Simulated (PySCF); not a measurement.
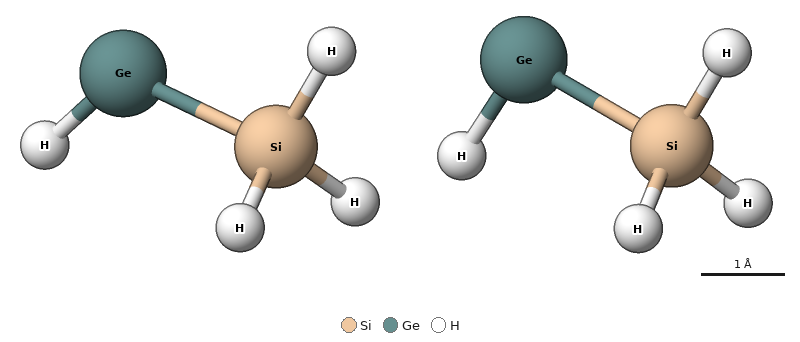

Two geometries of GeSiH$_{4}$ (multiplicity 3), drawn at one scale. One is the start of a relaxation, the other its converged end. Style: ball-and-stick. Shown from a free direction.

All numbers below come from PBE0-D3(BJ)/def2-SVP geometry optimisation, gas phase in PySCF 2.14.0, density-fitted response routines. 

### Which geometry has the lower energy?

The left one is the relaxed one. The start comes from GFN2-xTB. Over 5 geometry steps the energy falls by 0.185 eV. Largest force component: 1.1 eV/Å at the start, 0.0049 eV/Å at the end. An H atom moves most after the best rigid fit: 0.27 Å. Largest moves by element: H 0.27 Å, Ge 0.17 Å, Si 0.06 Å. Near-neighbour distances that change, for instance: Ge–H 1.596 → 1.550 Å, H–Si 1.463 → 1.492 Å, Ge–Si 2.353 → 2.370 Å. Among the angles between lasting bonds that change: Si–Ge–H 105.6° → 123.2°, Ge–Si–H 102.5° → 106.5°, H–Si–H 105.7° → 109.0°. The run took roughly 10 core-seconds on a shared host.
